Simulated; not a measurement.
# Is the response still linear at 0.3 V/Å? 1T-ZrSSe 4 layers, AA

The dipole of a slab grows in proportion to a weak field along its normal. Does the weak-field slope carry to a strong field?

**Method.** Plane waves with PAW datasets (the program's set soft_1), PBE-D3(BJ); atoms held at their relaxed places, 18 Å of vacuum, dipole correction, cell area 11.79 Å², 12×12 k-points, smearing 0.02585 eV. Without field the slab has a gap of 0.46 eV.

| run | field (V/Å) | dipole (e·Å) |
| --- | --- | --- |
| run 1 | −0.10 | −0.13044 |
| run 2 | 0.00 | 0.00213 |
| run 3 | 0.10 | 0.13457 |
| run 4 | 0.30 | ? |

Q: Estimate the withheld value from the rows shown.

A least-squares line through the 3 rows shown has slope 1.325050 and intercept 0.002087; no row lies more than 0.00004 e·Å off it. A perfect conductor with that slope would be 180.95 × 1.32505 / 11.79 = 20.34 Å thick. At 0.30 it gives 1.325050 × 0.30 + 0.002087 = 0.39960 e·Å, beyond the rows fitted. Rounding and scatter of the rows alone allow about ±0.00013 e·Å there.

The run itself gives 0.41066 e·Å: a miss of +0.01106 e·Å. That is 2.8 % of the induced dipole, a small departure from the straight line; meanwhile the gap has gone from 0.46 eV to 0.10 eV.

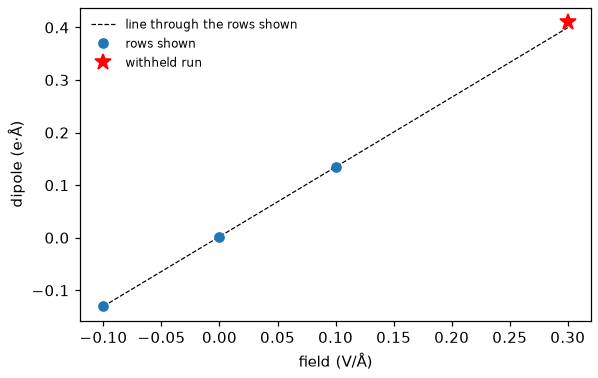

The fit and the withheld run.

**Limits.** Ions are held, so this is the electronic response. Of the series that stay linear within 1 %, this collection keeps about one in seven, and it keeps all that bend. With a small gap or none the response hangs on mesh and smearing, which were not varied here.

Wall times in the study that this comes from, which may hold more runs than are used here (PBE-D3(BJ), ZrSeS, 12 atoms, k-mesh 12×12×1, cutoff 420 eV), all on 4 threads of Arm Neoverse V1, shared host:

| run | runs | wall time |
| --- | --- | --- |
| cell relaxation | 1 | 12 min |
| SCF, bands and DOS | 1 | 68 s |
| SCF and bands | 4 | 70 to 73 s each |
